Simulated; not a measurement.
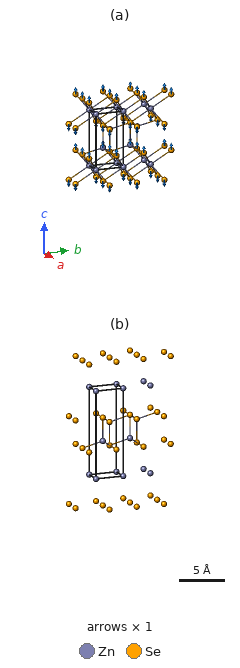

The structure of a crystal of Zn3Se2 (built on the A-type sesquioxide_164 type) (coarse preliminary run) before (top) and after (bottom) a relaxation, at one scale. The blue arrows give the displacements (the part carried along by the change of the cell is left out), at their true length.

A ball-and-stick model of the cell of the calculation, repeated 1 × 2 × 1 with one cell outlined, seen slightly off an axis.

Case: anti-A-type sesquioxide type (P-3m1, No. 164).

Computed with DFT PBE, scalar-relativistic, plane waves, PAW. (plane-wave cutoff 420 eV; k-point mesh 6 × 6 × 4; occupations gaussian; smearing width 0.1 eV; no spin polarisation; cell and atoms relaxed; force threshold 0.04 eV/Å; at most 70 steps)

Q: What changed between the two?

A: The energy falls by 220 meV per atom in 14 accepted moves (17 points after the start). The largest force component goes from 0.44 to 0.0075 eV/Å. The pressure goes from 11.15 to −0.03 GPa. The SCF was repeated 3 times at an unchanged geometry on a basis and grid sized afresh for the cell, which shifted the energy by 17.3 meV per atom at most. The largest moves relative to the cell, 0.84 Å, are those of Se atoms. By element the largest moves are Se 0.84 Å, Zn 0.51 Å. Cell: a = b 4.093 → 4.067 Å (−0.6 %), c 6.368 → 10.008 Å (+57.2 %). Volume +55.2 %. Among the contacts that change: Se–Zn 2.832 → 4.042 Å, Se–Zn 2.547 → 2.660 Å, Se–Zn 2.465 → 2.470 Å. Near contacts open: Se–Zn (2.83 → 4.04 Å). The space group stays P-3m1 (No. 164).

Run time: the PBE cell relaxation behind this (5 atoms in its input) needed 2.2 min on one thread of Intel Xeon Platinum 8375C (Ice Lake), with a peak memory of 0.51 GiB. Command: `dft run input.yaml --threads 1 --pin off --max-ram 2560MiB --backend cpu --events-out ev --progress --plain --runs-dir out`. The host was shared, and the program was a development build.
